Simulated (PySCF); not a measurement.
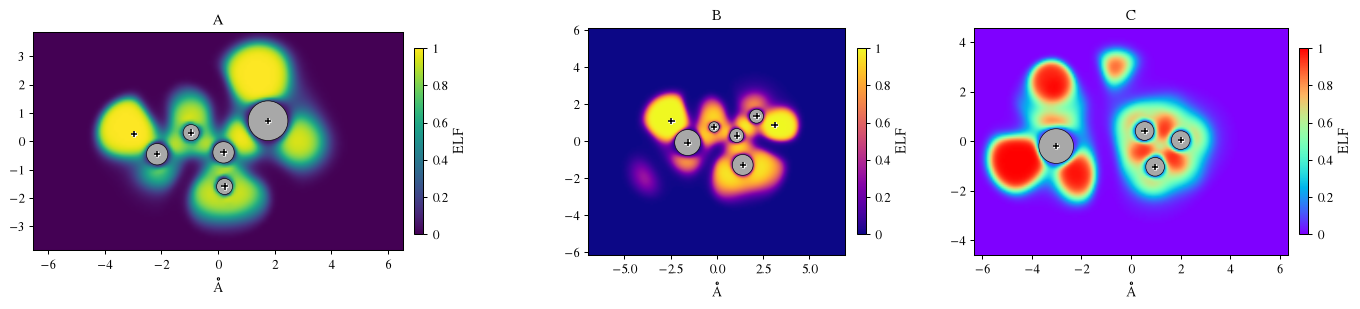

The electron localisation function of 3 systems, each on a plane through atoms (crosses mark nuclei in the plane; grey discs cover the cores).

Level of theory: PBE0/pcSseg-1, SCF density, gas phase, non-relativistic in PySCF 2.14.0.

System 1: C₅H₁₅NSSi₂, the plane of atoms C7, C8 and C9. Geometry: GFN2-xTB.

```yaml
atoms:
  - { symbol: C, position_ang: [-2.7440, -0.9643, -0.2656] }
  - { symbol: C, position_ang: [-1.9268, -1.0176, 1.0210] }
  - { symbol: Si, position_ang: [-0.0865, -0.5774, 0.8175] }
  - { symbol: S, position_ang: [0.6660, -1.8877, -0.7203] }
  - { symbol: Si, position_ang: [2.5774, -1.0439, -1.2170] }
  - { symbol: N, position_ang: [3.3818, -0.7316, 0.2702] }
  - { symbol: C, position_ang: [0.2614, 1.2261, 0.3930] }
  - { symbol: C, position_ang: [-0.8120, 2.2759, 0.4589] }
  - { symbol: C, position_ang: [-0.2724, 1.8541, -0.8656] }
  - { symbol: H, position_ang: [-3.7590, -1.3175, -0.0893] }
  - { symbol: H, position_ang: [-2.8036, 0.0510, -0.6511] }
  - { symbol: H, position_ang: [-2.2889, -1.5960, -1.0248] }
  - { symbol: H, position_ang: [-1.9905, -2.0266, 1.4305] }
  - { symbol: H, position_ang: [-2.3710, -0.3553, 1.7655] }
  - { symbol: H, position_ang: [0.6193, -0.8878, 2.0695] }
  - { symbol: H, position_ang: [2.4174, 0.2497, -1.8654] }
  - { symbol: H, position_ang: [3.1393, -2.0566, -2.1053] }
  - { symbol: H, position_ang: [4.3131, -0.3498, 0.2441] }
  - { symbol: H, position_ang: [3.3066, -1.4087, 1.0130] }
  - { symbol: H, position_ang: [1.2512, 1.5599, 0.6830] }
  - { symbol: H, position_ang: [-0.5473, 3.2537, 0.8342] }
  - { symbol: H, position_ang: [-1.8118, 1.9704, 0.7273] }
  - { symbol: H, position_ang: [-0.8968, 1.2578, -1.5142] }
  - { symbol: H, position_ang: [0.3653, 2.5423, -1.4018] }
```

System 2: C₄H₁₀OS₂Si₂ (SMILES C=C([SiH2]OC(C)=S)S[SiH3]), the plane of atoms C5, C6 and H16. Geometry: GFN2-xTB.

```xyz
19

C     0.9981   -0.7577   -0.4247
C     1.0409    0.4386    0.1481
Si   -0.4523    1.4883    0.6219
O    -1.8396    0.8619   -0.0407
C    -2.5202   -0.1979    0.3255
C    -3.7321   -0.4808   -0.4997
S    -2.0819   -1.1241    1.5899
S     2.5431    1.2892    0.5499
Si    4.0801   -0.2228    0.5512
H     1.8770   -1.3220   -0.6947
H     0.0507   -1.2234   -0.6412
H    -0.5625    1.5925    2.0707
H    -0.4822    2.7544   -0.0940
H    -3.4634   -0.5065   -1.5554
H    -4.4567    0.3228   -0.3652
H    -4.1788   -1.4247   -0.2029
H     4.3533   -0.6584   -0.8152
H     3.6136   -1.3234    1.3827
H     5.2032    0.5032    1.1167
```

System 3: C₂H₉NO₂Si₂ (SMILES COC(=O)[SiH2][SiH2]N), the plane of atoms O2, C1 and H8. Geometry: PBE0-D3(BJ)/def2-SVP.

```xyz
16

C     3.2312   -0.8553    0.0270
O     2.0935   -0.1136    0.4457
C     1.2486    0.2637   -0.5237
O     1.4238    0.0078   -1.6873
Si   -0.3159    1.1726    0.1448
Si   -2.0602   -0.3949    0.1420
N    -3.5461    0.4446    0.4594
H     3.7901   -1.1019    0.9370
H     3.8570   -0.2597   -0.6540
H     2.9277   -1.7737   -0.4969
H    -0.6005    2.2835   -0.8128
H    -0.0697    1.7368    1.5051
H    -1.9725   -1.1560   -1.1515
H    -1.8522   -1.3823    1.2455
H    -4.3660   -0.0911    0.7247
H    -3.8106    1.2190   -0.1399
```

Match each panel to its system.

Panel A is system 3, C₂H₉NO₂Si₂: the plane holds C, O, Si and H. C–O (1.20 Å): the ELF peaks at about 0.85 between the atoms; a short, multiple covalent bond. Panel B is system 2, C₄H₁₀OS₂Si₂: the plane holds Si, O, C, S and H. C–O (1.31 Å): the ELF peaks at about 0.90 between the atoms (a shared but strongly polarised pair). Panel C is system 1, C₅H₁₅NSSi₂: the plane holds Si and C. C–C (1.49 Å): the ELF peaks at about 0.90 between the atoms, as expected for localised, covalent bonding.

Cost: 3 timed runs behind this (PBE0/pcSseg-1 NMR shielding; inputs of 16 to 24 atoms) took 54 s to 2.1 min of wall time each, on one thread of Arm Neoverse N1. The hosts were shared with other jobs.
